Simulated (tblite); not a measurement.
## Saddle-point search, with input and output: C$_{3}$H$_{6}$S$_{3}$

C$_{3}$H$_{6}$S$_{3}$, SMILES C1SCSCS1, computed with GFN2-xTB saddle search (eigenvector following) and harmonic vibrations, gas phase (tblite 0.8.0).

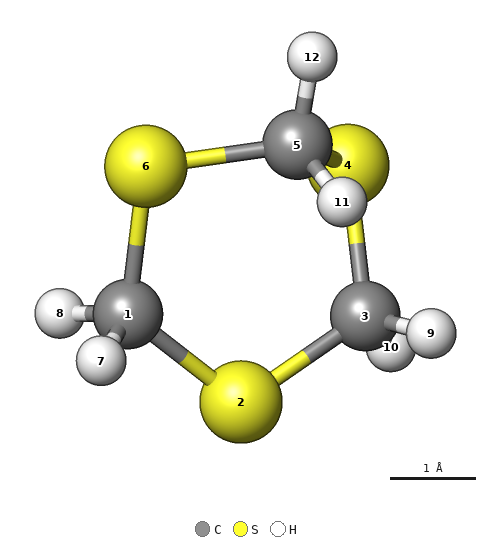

*The structure as given in the input (ball-and-stick view, seen at a tilt; atoms are numbered from 1 in the order of the input).*

## Input file
```
{"job": {"xc": "GFN2-xTB", "basis": "xTB", "kind": "saddle"}, "charge": 0, "multiplicity": 1}
C     -1.540500    -0.810250    -0.081453
S      0.016796    -1.749044     0.176857
C      1.499199    -0.690780    -0.117092
S      1.274608     0.856361    -1.000747
C      0.050961     1.551535     0.142957
S     -1.629900     1.008637    -0.262892
H     -2.151573    -1.071029     0.782994
H     -1.992069    -1.214595    -0.986891
H      1.935274    -0.472743     0.857959
H      2.178730    -1.304653    -0.704855
H      0.306236     1.264399     1.161418
H      0.052237     2.632163     0.031744
```

The first line tells a small driver script what to run in tblite; the rest is the geometry in Å.

Machine: 1 CPU thread, shared host.

Launched with:
```bash
OMP_NUM_THREADS=1 python <driver script> task.json out
```

## Output
```
step      E/eV     max force
  0    -521.92332   0.0301
  1    -521.93220   0.0940
  2    -521.92720   0.0280
  3    -521.93192   0.0517
  4    -521.93602   0.0613
  5    -521.93944   0.0543
  6    -521.94292   0.0530
  7    -521.94420   0.0873
  8    -521.94491   0.0152
  9    -521.94313   0.1282
 10    -521.94504   0.0212
 11    -521.94508   0.0010
lowest wavenumbers (cm-1): -180.3 56.9 224.9 255.9 293.7 404.2
```

## Trajectory as extended XYZ (Å, eV, eV/Å), 12 frames, from step=0 to step=11
```
12
Properties=species:S:1:pos:R:3:forces:R:3 step=0 energy=-521.92332
C    -1.5405   -0.8102   -0.0815   -0.0030  -0.0050   0.0090
S     0.0168   -1.7490    0.1769    0.0030  -0.0190  -0.0130
C     1.4992   -0.6908   -0.1171   -0.0010  -0.0090  -0.0020
S     1.2746    0.8564   -1.0007   -0.0060  -0.0080   0.0000
C     0.0510    1.5515    0.1430    0.0010   0.0100  -0.0040
S    -1.6299    1.0086   -0.2629    0.0020  -0.0010   0.0300
H    -2.1516   -1.0710    0.7830   -0.0010  -0.0050  -0.0120
H    -1.9921   -1.2146   -0.9869    0.0090   0.0190  -0.0090
H     1.9353   -0.4727    0.8580   -0.0060  -0.0030   0.0100
H     2.1787   -1.3047   -0.7049    0.0010   0.0030   0.0060
H     0.3062    1.2644    1.1614    0.0170   0.0220   0.0030
H     0.0522    2.6322    0.0317   -0.0170  -0.0030  -0.0190
12
Properties=species:S:1:pos:R:3:forces:R:3 step=1 energy=-521.93220
C    -1.5379   -0.8234   -0.0808   -0.0240  -0.0020  -0.0230
S     0.0144   -1.7865    0.1145    0.0110   0.0430  -0.0100
C     1.4844   -0.6970   -0.1083    0.0130  -0.0310   0.0060
S     1.2523    0.8332   -1.0199   -0.0250  -0.0030   0.0260
C     0.0665    1.5631    0.1398   -0.0060   0.0200   0.0200
S    -1.6360    1.0068   -0.1631    0.0650  -0.0500   0.0460
H    -2.1514   -1.1276    0.7683    0.0130   0.0050  -0.0340
H    -1.9902   -1.1754   -1.0092    0.0170   0.0270   0.0390
H     1.8774   -0.4581    0.8815   -0.0300  -0.0090  -0.0290
H     2.2007   -1.3013   -0.6633   -0.0210   0.0200   0.0300
H     0.3691    1.3272    1.1613   -0.0100   0.0220  -0.0720
H     0.0508    2.6389   -0.0208   -0.0040  -0.0410   0.0000
12
Properties=species:S:1:pos:R:3:forces:R:3 step=2 energy=-521.92720
C    -1.5386   -0.8160   -0.0805    0.0080  -0.0050   0.0050
S     0.0164   -1.7663    0.1471   -0.0040  -0.0170  -0.0150
C     1.4940   -0.6959   -0.1132   -0.0090   0.0050   0.0010
S     1.2710    0.8502   -1.0000    0.0000  -0.0060  -0.0140
C     0.0559    1.5588    0.1426    0.0070   0.0020  -0.0030
S    -1.6296    1.0054   -0.2275   -0.0180   0.0130   0.0170
H    -2.1487   -1.0904    0.7797   -0.0040  -0.0160   0.0040
H    -1.9935   -1.1999   -0.9927   -0.0030   0.0050  -0.0150
H     1.9150   -0.4780    0.8682   -0.0090   0.0090   0.0150
H     2.1856   -1.3028   -0.6935    0.0120  -0.0050   0.0050
H     0.3268    1.2986    1.1641    0.0190   0.0100   0.0120
H     0.0457    2.6364    0.0058    0.0010   0.0040  -0.0110
12
Properties=species:S:1:pos:R:3:forces:R:3 step=3 energy=-521.93192
C    -1.5377   -0.8226   -0.0806   -0.0130   0.0010  -0.0090
S     0.0149   -1.7838    0.1155    0.0060   0.0130  -0.0110
C     1.4856   -0.6973   -0.1088    0.0070  -0.0140   0.0040
S     1.2562    0.8364   -1.0156   -0.0150  -0.0040   0.0090
C     0.0649    1.5629    0.1401   -0.0030   0.0030   0.0040
S    -1.6341    1.0056   -0.1717    0.0310  -0.0250   0.0330
H    -2.1495   -1.1221    0.7707    0.0070  -0.0040  -0.0180
H    -1.9921   -1.1786   -1.0055    0.0070   0.0170   0.0150
H     1.8813   -0.4629    0.8804   -0.0220  -0.0010  -0.0130
H     2.1989   -1.3011   -0.6672   -0.0090   0.0110   0.0210
H     0.3627    1.3253    1.1610    0.0050   0.0130  -0.0270
H     0.0487    2.6381   -0.0182   -0.0010  -0.0090  -0.0060
12
Properties=species:S:1:pos:R:3:forces:R:3 step=4 energy=-521.93602
C    -1.5362   -0.8292   -0.0805   -0.0090  -0.0030  -0.0150
S     0.0142   -1.8020    0.0766    0.0080   0.0340  -0.0090
C     1.4761   -0.6987   -0.1043    0.0150  -0.0260   0.0090
S     1.2442    0.8246   -1.0287   -0.0140  -0.0040   0.0160
C     0.0744    1.5671    0.1367   -0.0070   0.0060   0.0070
S    -1.6336    1.0019   -0.1170    0.0420  -0.0300   0.0330
H    -2.1466   -1.1511    0.7635    0.0070   0.0000  -0.0180
H    -1.9946   -1.1569   -1.0141    0.0090   0.0160   0.0210
H     1.8419   -0.4497    0.8933   -0.0260  -0.0100  -0.0290
H     2.2125   -1.2975   -0.6384   -0.0200   0.0190   0.0270
H     0.3986    1.3522    1.1552   -0.0030   0.0150  -0.0370
H     0.0491    2.6392   -0.0424   -0.0030  -0.0170  -0.0040
12
Properties=species:S:1:pos:R:3:forces:R:3 step=5 energy=-521.93944
C    -1.5339   -0.8363   -0.0804   -0.0040  -0.0070  -0.0170
S     0.0139   -1.8197    0.0323    0.0060   0.0440  -0.0090
C     1.4664   -0.7015   -0.0997    0.0130  -0.0290   0.0100
S     1.2368    0.8154   -1.0364   -0.0090  -0.0020   0.0110
C     0.0836    1.5726    0.1332   -0.0060   0.0150   0.0140
S    -1.6296    0.9957   -0.0645    0.0400  -0.0260   0.0260
H    -2.1401   -1.1785    0.7585    0.0060   0.0010  -0.0130
H    -2.0004   -1.1360   -1.0194    0.0090   0.0120   0.0220
H     1.8006   -0.4435    0.9066   -0.0230  -0.0120  -0.0280
H     2.2246   -1.2929   -0.6104   -0.0190   0.0160   0.0240
H     0.4319    1.3842    1.1495   -0.0100   0.0150  -0.0420
H     0.0462    2.6407   -0.0693   -0.0030  -0.0270   0.0010
12
Properties=species:S:1:pos:R:3:forces:R:3 step=6 energy=-521.94292
C    -1.5299   -0.8463   -0.0806   -0.0080  -0.0020  -0.0150
S     0.0137   -1.8403   -0.0305    0.0040   0.0380  -0.0020
C     1.4529   -0.7063   -0.0935    0.0140  -0.0220   0.0090
S     1.2298    0.8045   -1.0448   -0.0080  -0.0020   0.0130
C     0.0961    1.5806    0.1280   -0.0070   0.0140   0.0130
S    -1.6213    0.9848    0.0097    0.0420  -0.0280   0.0160
H    -2.1293   -1.2155    0.7516    0.0070   0.0040  -0.0140
H    -2.0090   -1.1073   -1.0249    0.0090   0.0090   0.0230
H     1.7422   -0.4394    0.9242   -0.0170  -0.0120  -0.0280
H     2.2396   -1.2874   -0.5713   -0.0200   0.0150   0.0180
H     0.4761    1.4314    1.1395   -0.0130   0.0090  -0.0370
H     0.0391    2.6412   -0.1074   -0.0020  -0.0230   0.0030
12
Properties=species:S:1:pos:R:3:forces:R:3 step=7 energy=-521.94420
C    -1.5257   -0.8556   -0.0810   -0.0140  -0.0020  -0.0290
S     0.0135   -1.8586   -0.0904    0.0060   0.0730   0.0110
C     1.4400   -0.7113   -0.0877    0.0260  -0.0370   0.0160
S     1.2257    0.7960   -1.0501   -0.0120  -0.0030   0.0230
C     0.1077    1.5889    0.1232   -0.0140   0.0280   0.0250
S    -1.6109    0.9729    0.0771    0.0730  -0.0460   0.0130
H    -2.1177   -1.2491    0.7458    0.0110   0.0120  -0.0220
H    -2.0182   -1.0811   -1.0282    0.0170   0.0110   0.0420
H     1.6871   -0.4389    0.9404   -0.0200  -0.0230  -0.0540
H     2.2521   -1.2822   -0.5357   -0.0380   0.0240   0.0250
H     0.5157    1.4776    1.1300   -0.0320   0.0080  -0.0650
H     0.0307    2.6416   -0.1435   -0.0010  -0.0440   0.0140
12
Properties=species:S:1:pos:R:3:forces:R:3 step=8 energy=-521.94491
C    -1.5243   -0.8571   -0.0812    0.0050  -0.0070  -0.0050
S     0.0137   -1.8588   -0.1047   -0.0010   0.0150  -0.0020
C     1.4376   -0.7128   -0.0869    0.0030  -0.0050   0.0050
S     1.2299    0.7974   -1.0472    0.0010  -0.0030  -0.0010
C     0.1095    1.5909    0.1222   -0.0020   0.0040   0.0000
S    -1.6047    0.9683    0.0842    0.0020   0.0020   0.0070
H    -2.1116   -1.2519    0.7473    0.0000   0.0000   0.0000
H    -2.0232   -1.0785   -1.0245    0.0020   0.0000   0.0030
H     1.6755   -0.4440    0.9426   -0.0040  -0.0020  -0.0080
H     2.2524   -1.2812   -0.5295   -0.0020   0.0010   0.0040
H     0.5186    1.4870    1.1271   -0.0020   0.0020  -0.0040
H     0.0268    2.6408   -0.1494    0.0000  -0.0080   0.0010
12
Properties=species:S:1:pos:R:3:forces:R:3 step=9 energy=-521.94313
C    -1.5185   -0.8680   -0.0821   -0.0260   0.0070  -0.0140
S     0.0144   -1.8744   -0.2031    0.0070   0.0920   0.0370
C     1.4229   -0.7192   -0.0790    0.0330  -0.0540   0.0130
S     1.2326    0.7887   -1.0521   -0.0170   0.0010   0.0450
C     0.1233    1.5991    0.1137   -0.0100   0.0240   0.0360
S    -1.5898    0.9527    0.1683    0.1010  -0.0730  -0.0300
H    -2.0856   -1.2907    0.7483    0.0250   0.0070  -0.0360
H    -2.0465   -1.0475   -1.0204    0.0210   0.0080   0.0550
H     1.5963   -0.4458    0.9643   -0.0230  -0.0390  -0.0790
H     2.2726   -1.2757   -0.4744   -0.0750   0.0440   0.0260
H     0.5627    1.5442    1.1121   -0.0320  -0.0030  -0.0610
H     0.0155    2.6367   -0.1957   -0.0050  -0.0140   0.0070
12
Properties=species:S:1:pos:R:3:forces:R:3 step=10 energy=-521.94504
C    -1.5223   -0.8605   -0.0815    0.0010   0.0020   0.0060
S     0.0137   -1.8618   -0.1311    0.0000  -0.0200  -0.0070
C     1.4330   -0.7152   -0.0849   -0.0070   0.0110  -0.0030
S     1.2329    0.7965   -1.0460    0.0020   0.0010  -0.0060
C     0.1134    1.5942    0.1203    0.0030  -0.0010  -0.0040
S    -1.5986    0.9627    0.1057   -0.0140   0.0090   0.0010
H    -2.1034   -1.2628    0.7477   -0.0030   0.0000   0.0040
H    -2.0298   -1.0709   -1.0225   -0.0040  -0.0010  -0.0070
H     1.6537   -0.4479    0.9479    0.0040   0.0070   0.0160
H     2.2556   -1.2800   -0.5159    0.0140  -0.0080  -0.0060
H     0.5297    1.5056    1.1235    0.0030  -0.0010   0.0060
H     0.0221    2.6401   -0.1632    0.0010   0.0000   0.0000
12
Properties=species:S:1:pos:R:3:forces:R:3 step=11 energy=-521.94508
C    -1.5219   -0.8612   -0.0816    0.0000   0.0000   0.0000
S     0.0138   -1.8639   -0.1370    0.0000   0.0000   0.0000
C     1.4319   -0.7155   -0.0843    0.0000   0.0000   0.0000
S     1.2313    0.7948   -1.0477    0.0000   0.0000   0.0000
C     0.1145    1.5946    0.1195    0.0000   0.0000   0.0000
S    -1.5979    0.9616    0.1147    0.0010   0.0000   0.0000
H    -2.1031   -1.2664    0.7464    0.0000   0.0000   0.0000
H    -2.0301   -1.0672   -1.0234    0.0000   0.0000   0.0000
H     1.6479   -0.4463    0.9496    0.0000   0.0000   0.0000
H     2.2577   -1.2794   -0.5114    0.0000   0.0000   0.0000
H     0.5343    1.5093    1.1218    0.0000   0.0000   0.0000
H     0.0215    2.6396   -0.1666    0.0000   0.0000   0.0000
```

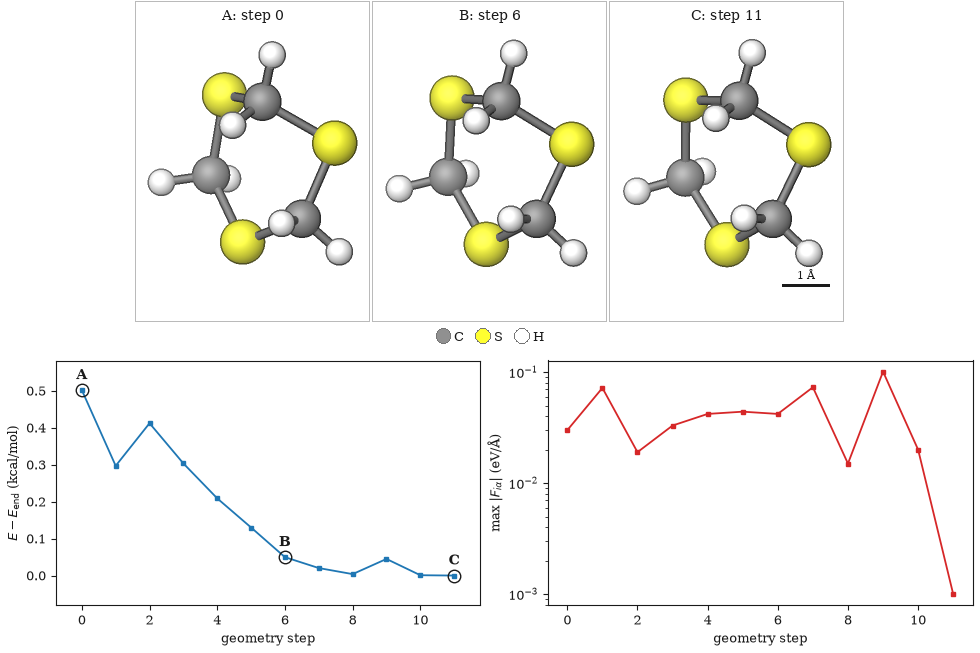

*Frames of the saddle-point search (ball-and-stick view, seen at a tilt) above the curves, on which the letters mark them (steps are counted from 0).*

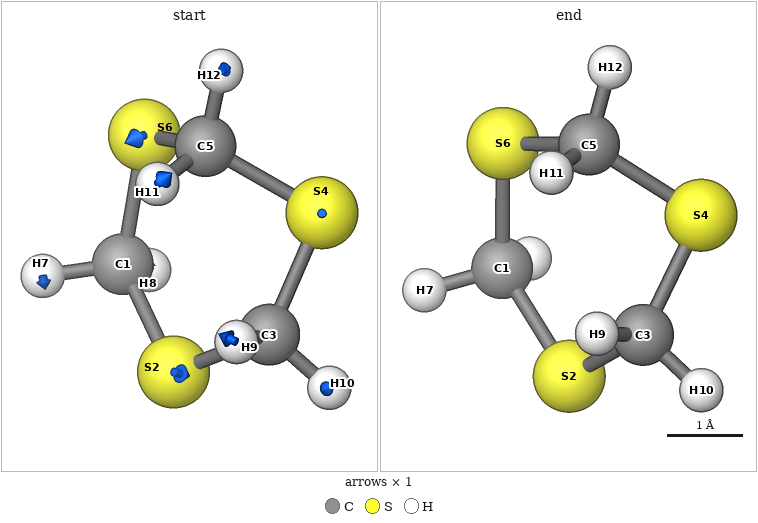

*Before (left) and after (right) the saddle-point search, at one scale (ball-and-stick view, seen at a tilt). The blue arrows give the displacements, at true length.*

The atom that moves furthest after the best rigid fit is S6 (0.38 Å). By element the largest moves are S 0.38 Å, H 0.34 Å, C 0.08 Å. Among the contacts that change: C5–S6 1.812 → 1.826 Å, S4–C5 1.813 → 1.803 Å, C3–S4 1.796 → 1.803 Å, C1–S6 1.830 → 1.835 Å. Among the angles that change: C1–S6–C5 103.3° → 107.8°, C1–S2–C3 111.5° → 107.8°, S4–C5–S6 111.7° → 115.2°. After 11 geometry steps the energy has fallen by 0.50 kcal/mol. Largest force component: 0.03 eV/Å at the start, 0.001 eV/Å at the end. (Atoms are counted from 1 in the order of the input.)

## Results in brief

- outcome: converged
- total energy: −521.9451 eV
- point group: Cs
- wall time: 2.7 s
- peak memory: 0.2 GiB

Hardware used: one thread of Intel Xeon Platinum 8488C. The machine was shared with other jobs.
